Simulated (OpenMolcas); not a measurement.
**Excited-state calculation, with input and output: BH2O (part 1 of 2)**

The run: excited-state calculation of BH2O, multiplicity 2. Method and program: CASSCF/ANO-R2, sfX2C (OpenMolcas 26.06).

The geometry comes from this level: PBE0-D4/def2-TZVP.

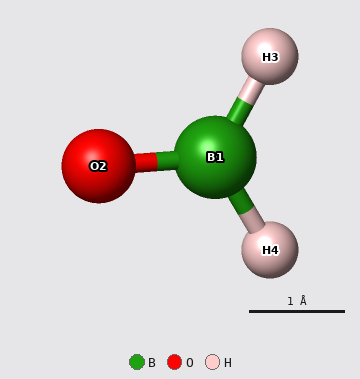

Fig. 1: The structure as given in the input (ball-and-stick view, seen at a tilt; atoms are numbered from 1 in the order of the input).

The input:
```
* BH2O CASSCF
&GATEWAY
Coord
4
bohr
B     -0.00207870    -0.01946418    -0.02853486
O      1.93753620    -0.64401866     1.27915561
H     -1.98912572    -1.11059204     0.28648248
H      0.15854802     1.66012440    -1.57527570
Basis=ANO-R2
Group=NoSym
RICD
&SEWARD
&RASSCF
FileOrb=$CurrDir/step1.RasOrb
Spin=2
Nactel=5 0 0
Inactive=5
Ras2=5
CIRoot=6 6 1
OrbListing=Nothing
OrbAppear=Compact
```

Hardware: 1 thread of Intel Xeon (Granite Rapids), 64 GiB of memory available, shared host.

Launch command:
```bash
export MOLCAS_MEM=1860
pymolcas step2.inp > step2.log
```

The program's output:
```
--- Start Module: gateway ---

                                              &GATEWAY

                       available to each process: 1.9 GB of memory, 1 thread

++    Symmetry information:
      ---------------------

                    Character Table for C1

                             E
                    a        1  x, y, xy, Rz, z, xz, Ry, yz, Rx, I
--

++    Basis set information:
      ----------------------

      Basis set label: B.ANO-R...4S4P2D1F.

      Electronic valence basis set:
      ------------------
      Associated Effective Charge   5.000000 au
      Associated Actual Charge      5.000000 au
      Nuclear Model: Finite nucleus - Gaussian distribution
        Gaussian exponent, Xi/bohr**(-2):  7.11787E+08

      Shell  nPrim  nBasis  Cartesian Spherical Contaminant
         s      12       4        X
         p       7       4        X
         d       3       2                 X
         f       2       1                 X

      Basis set label: O.ANO-R...4S4P2D1F.

      Electronic valence basis set:
      ------------------
      Associated Effective Charge   8.000000 au
      Associated Actual Charge      8.000000 au
      Nuclear Model: Finite nucleus - Gaussian distribution
        Gaussian exponent, Xi/bohr**(-2):  5.86314E+08

      Shell  nPrim  nBasis  Cartesian Spherical Contaminant
         s      13       4        X
         p       8       4        X
         d       4       2                 X
         f       3       1                 X

      Basis set label: H.ANO-R...3S2P1D.

      Electronic valence basis set:
      ------------------
      Associated Effective Charge   1.000000 au
      Associated Actual Charge      1.000000 au
      Nuclear Model: Finite nucleus - Gaussian distribution
        Gaussian exponent, Xi/bohr**(-2):  2.12482E+09

      Shell  nPrim  nBasis  Cartesian Spherical Contaminant
         s       7       3        X
         p       4       2        X
         d       2       1                 X
--

++    Molecular structure info:
      -------------------------

                    ************************************************
                    **** Cartesian Coordinates / bohr, angstrom ****
                    ************************************************

     Center  Label                x              y              z                     x              y              z
        1      B1              -0.002079      -0.019464      -0.028535             -0.001100      -0.010300      -0.015100
        2      O2               1.937536      -0.644019       1.279156              1.025300      -0.340800       0.676900
        3      H3              -1.989126      -1.110592       0.286482             -1.052600      -0.587700       0.151600
        4      H4               0.158548       1.660124      -1.575276              0.083900       0.878500      -0.833600

                    ***************************************
                    *    InterNuclear Distances / bohr    *
                    ***************************************

               1 B1            2 O2            3 H3            4 H4
    1 B1       0.000000
    2 O2       2.421204        0.000000
    3 H3       2.288701        4.076980        0.000000
    4 H4       2.288936        4.076966        3.969322        0.000000

                    *******************************************
                    *    InterNuclear Distances / angstrom    *
                    *******************************************

               1 B1            2 O2            3 H3            4 H4
    1 B1       0.000000
    2 O2       1.281246        0.000000
    3 H3       1.211128        2.157445        0.000000
    4 H4       1.211253        2.157438        2.100475        0.000000

                    **************************************
                    *    Valence Bond Angles / degree    *
                    **************************************
                          Atom centers                 Phi
                      2 O2       1 B1       3 H3       119.88
                      2 O2       1 B1       4 H4       119.87
                      3 H3       1 B1       4 H4       120.25
--

            Nuclear Potential Energy             25.06618593 au

--- Stop Module: gateway /rc=_RC_ALL_IS_WELL_ ---

--- Start Module: seward ---

                                              &SEWARD

                       available to each process: 1.9 GB of memory, 1 thread

               SEWARD will generate:
                  Multipole Moment integrals up to order  2
                  Kinetic Energy integrals
                  Nuclear Attraction integrals (finite nuclei - Gaussian type)
                  One-Electron Hamiltonian integrals
                  Velocity integrals
                  Relativistic X2C integrals
                  Orbital angular momentum around (  1.0036  -0.3433   0.6495 )
                  Velocity quadrupole around (  1.0036  -0.3433   0.6495 )
                  Atomic mean-field integrals
                  RI decomposed two-electron repulsion integrals stored Cholesky style
                   - acCD auxiliary basis
                   - CD Threshold:   1.00E-04

                   Integrals are discarded if absolute value <: 1.00E-14
                   Integral cutoff threshold is set to       <: 1.00E-16

            Nuclear Potential Energy             25.06618593 au

      Basis set specifications :
      Symmetry species         a
      Basis functions           94

--- Stop Module: seward /rc=_RC_ALL_IS_WELL_ ---
--- Module seward spent 1 second ---

--- Start Module: rasscf ---

                                              &RASSCF

                       available to each process: 1.9 GB of memory, 1 thread

      Header of the ONEINT file:
      --------------------------

      OrdInt status: non-squared

      Cartesian coordinates in angstrom:
      -----------------------------------------------------
      No.  Label        X            Y            Z
      -----------------------------------------------------
       1   B1        -0.00110000  -0.01030000  -0.01510000
       2   O2         1.02530000  -0.34080000   0.67690000
       3   H3        -1.05260000  -0.58770000   0.15160000
       4   H4         0.08390000   0.87850000  -0.83360000
      -----------------------------------------------------
      Nuclear repulsion energy =   25.06618593

++    Wave function specifications:
      -----------------------------

      Number of closed shell electrons          10
      Number of electrons in active shells       5
      Max number of holes in RAS1 space          0
      Max nr of electrons in RAS3 space          0
      Number of inactive orbitals                5
      Number of active orbitals                  5
      Number of secondary orbitals              84
      Spin quantum number                      0.5
      State symmetry                             1
--

++    Orbital specifications:
      -----------------------

      Symmetry species                           1
                                                 a
      Frozen orbitals                            0
      Inactive orbitals                          5
      Active orbitals                            5
      RAS1 orbitals                              0
      RAS2 orbitals                              5
      RAS3 orbitals                              0
      Secondary orbitals                        84
      Deleted orbitals                           0
      Number of basis functions                 94
--

++    CI expansion specifications:
      ----------------------------

      Number of CSFs                            75
      Number of determinants                   100
      Number of root(s) required                 6
      Root chosen for geometry opt.              6
      CI roots used                              1     2     3     4     5     6
      weights                                0.167 0.167 0.167 0.167 0.167 0.167
      highest root included in the CI            6
      max. size of the explicit Hamiltonian     75
--

++    Optimization specifications:
      ----------------------------

      RASSCF algorithm: LK RI/DF
      Maximum number of macro iterations       200
      Maximum number of SX iterations          100
      Threshold for RASSCF energy            1.000E-08
      Threshold for max MO rotation          1.000E-01
      Threshold for max BLB element          1.000E-04
      Level shift parameter                  5.000E-01
      Make Quasi-Newton update
--

      The MO-coefficients are taken from the file:
      step1.RasOrb
      Title: RASSCF canonical orbitals for CASPT2

      Total molecular charge    0.00

      ************************************************************************************************************************
      *                                            Wave function control section                                             *
      ************************************************************************************************************************

                                         RASSCF iterations: Energy and convergence statistics
                                         ----------------------------------------------------

          iter iter root      energy       change     param      element    value   shift minimum  type update hh:mm:ss
 Nr of preliminary CI iterations:   1
        1   1   33    0  -100.58463032    0.00E+00  -1.46E-01*   9  14 1 -4.07E-02*  0.33   0.00    SX    NO    0:00:00
        2   1   10    0  -100.60473965   -2.01E-02* -1.05E-01*   9  14 1 -2.94E-02*  0.33   0.00    SX    NO    0:00:00
        3   1   10    0  -100.61202800   -7.29E-03*  7.80E-02    9  14 1 -2.19E-02*  0.34   0.00    SX    NO    0:00:00
        4   1    8    0  -100.61573080   -3.70E-03* -5.70E-02    9  14 1 -1.60E-02*  0.34   0.00    SX    NO    0:00:00
        5   1    8    0  -100.61766422   -1.93E-03* -7.18E-02    9  14 1 -1.15E-02*  0.35   2.50    LS   YES    0:00:00
        6   1    7    0  -100.61917546   -1.51E-03* -5.66E-02    9  14 1 -5.58E-03*  0.35   1.90    LS   YES    0:00:00
        7   1    7    0  -100.61961727   -4.42E-04* -1.09E-02    6  21 1 -3.29E-03*  0.35   1.16    QN   YES    0:00:00
        8   1    7    0  -100.61969641   -7.91E-05*  7.56E-03    6  21 1 -1.40E-03*  0.35   1.71    LS   YES    0:00:00
        9   1    7    0  -100.61971477   -1.84E-05* -5.99E-03    8  56 1 -1.06E-03*  0.35   1.09    QN   YES    0:00:00
       10   1    6    0  -100.61973257   -1.78E-05* -9.25E-03   10  15 1 -3.97E-04*  0.35   1.76    QN   YES    0:00:00
       11   1    6    0  -100.61974342   -1.08E-05* -9.04E-03    6  21 1  4.30E-04*  0.35   1.56    QN   YES    0:00:00
       12   1    6    0  -100.61975032   -6.89E-06* -8.13E-03    8  25 1  4.91E-04*  0.35   1.79    QN   YES    0:00:00
       13   1    6    0  -100.61975479   -4.48E-06*  3.77E-03    8  25 1  2.83E-04*  0.35   1.40    QN   YES    0:00:00
       14   1    5    0  -100.61975608   -1.29E-06*  3.41E-03   10  12 1 -1.10E-04*  0.35   1.53    QN   YES    0:00:00
       15   1    5    0  -100.61975680   -7.22E-07*  6.12E-03   10  12 1 -9.64E-05   0.35   2.05    QN   YES    0:00:00
       16   1    6    0  -100.61975776   -9.59E-07* -9.31E-03    8  25 1 -2.09E-04*  0.35   2.04    QN   YES    0:00:00
       17   1    6    0  -100.61975888   -1.12E-06* -8.49E-03    8  25 1 -2.32E-04*  0.35   1.82    QN   YES    0:00:00
       18   1    6    0  -100.61975968   -8.01E-07* -3.13E-03    8  13 1  1.50E-04*  0.35   1.53    QN   YES    0:00:00
       19   1    5    0  -100.61975996   -2.71E-07*  2.49E-04    9  21 1 -5.40E-05   0.35   1.31    QN   YES    0:00:00
       20   1    5    0  -100.61976000   -4.42E-08*  3.31E-04    5  20 1  1.75E-05   0.35   1.23    QN   YES    0:00:00
       21   1    4    0  -100.61976001   -5.76E-09   5.37E-05    8  25 1  1.07E-05   0.35   1.28    QN   YES    0:00:00
      Convergence after 21 iterations
       22   1    4    0  -100.61976001   -1.04E-09   5.37E-05    8  13 1 -4.15E-06   0.35   1.28    QN   YES    0:00:00

      ************************************************************************************************************************
                                                      Wave function printout:
                       occupation of active orbitals, and spin coupling of open shells (u,d: Spin up or down)
      ************************************************************************************************************************

      Note: transformation to natural orbitals
      has been made, which may change the order of the CSFs.

      printout of CI-coefficients larger than  0.05 for root  1
      energy=    -100.804031
      conf/sym  11111     Coeff  Weight
             1  22u00  -0.90135 0.81244
             2  2u200   0.40331 0.16266
            12  ud2u0   0.08316 0.00691
            20  uu2d0  -0.10692 0.01143
            38  02u20  -0.06889 0.00475

      printout of CI-coefficients larger than  0.05 for root  2
      energy=    -100.736458
      conf/sym  11111     Coeff  Weight
             3  u2200   0.99235 0.98475
            14  022u0   0.11460 0.01313

      printout of CI-coefficients larger than  0.05 for root  3
      energy=    -100.616685
      conf/sym  11111     Coeff  Weight
             1  22u00  -0.29432 0.08662
             2  2u200  -0.77514 0.60085
             8  u2du0   0.32445 0.10527
            12  ud2u0   0.14681 0.02155
            18  u2ud0  -0.37442 0.14019
            20  uu2d0  -0.15999 0.02560
            38  02u20  -0.12017 0.01444
            50  0u220  -0.06996 0.00490

      printout of CI-coefficients larger than  0.05 for root  4
      energy=    -100.568671
      conf/sym  11111     Coeff  Weight
             4  220u0  -0.91782 0.84239
             6  2udu0   0.16574 0.02747
            10  202u0   0.32930 0.10844
            16  2uud0  -0.07962 0.00634
            26  u2020   0.06339 0.00402
            34  udu20  -0.06705 0.00450
            42  uud20  -0.06189 0.00383

      printout of CI-coefficients larger than  0.05 for root  5
      energy=    -100.512228
      conf/sym  11111     Coeff  Weight
             2  2u200  -0.07460 0.00557
             8  u2du0  -0.77864 0.60629
            12  ud2u0  -0.25304 0.06403
            18  u2ud0  -0.55755 0.31086
            20  uu2d0  -0.10915 0.01191

      printout of CI-coefficients larger than  0.05 for root  6
      energy=    -100.480486
      conf/sym  11111     Coeff  Weight
             5  2200u  -0.92813 0.86142
             7  2ud0u   0.10760 0.01158
            11  2020u   0.31343 0.09824
            17  2uu0d  -0.07559 0.00571
            35  ududu  -0.09149 0.00837
            43  uuddu  -0.08172 0.00668
            58  0202u   0.05192 0.00270

      Natural orbitals and occupation numbers for root  1
      sym 1:   1.971806   1.980794   1.018410   0.028827   0.000162

      Natural orbitals and occupation numbers for root  2
      sym 1:   1.001427   1.998710   1.997061   0.002590   0.000211

      Natural orbitals and occupation numbers for root  3
      sym 1:   1.746285   1.122918   1.875920   0.254826   0.000050

      Natural orbitals and occupation numbers for root  4
      sym 1:   1.989078   1.754373   0.251127   1.005382   0.000040

      Natural orbitals and occupation numbers for root  5
      sym 1:   1.008131   1.991408   1.008342   0.992081   0.000038

      Natural orbitals and occupation numbers for root  6
      sym 1:   1.975234   1.774681   0.228139   0.021947   1.000000

      ************************************************************************************************************************
      *                                                    Final results                                                     *
      ************************************************************************************************************************

++    Final optimization conditions:
      ------------------------------

      Average CI energy                            -100.61976001
      RASSCF energy for state  6                   -100.48048601
      Super-CI energy                                -0.00000000
      RASSCF energy change                           -0.00000000
      Max change in MO coefficients               1.055E-04
      Max non-diagonal density matrix element     5.372E-05
      Maximum BLB matrix element                 -4.149E-06
      (orbital pair   8,  13 in symmetry   1)
      Norm of electronic gradient            1.638E-01
--

      Final state energy(ies):
      ------------------------
```

Run time: the OpenMolcas run behind this (4 atoms in its input) needed 6.9 s (wall time) on one thread of Intel Xeon 6975P-C (Granite Rapids). The machine was shared with other jobs.
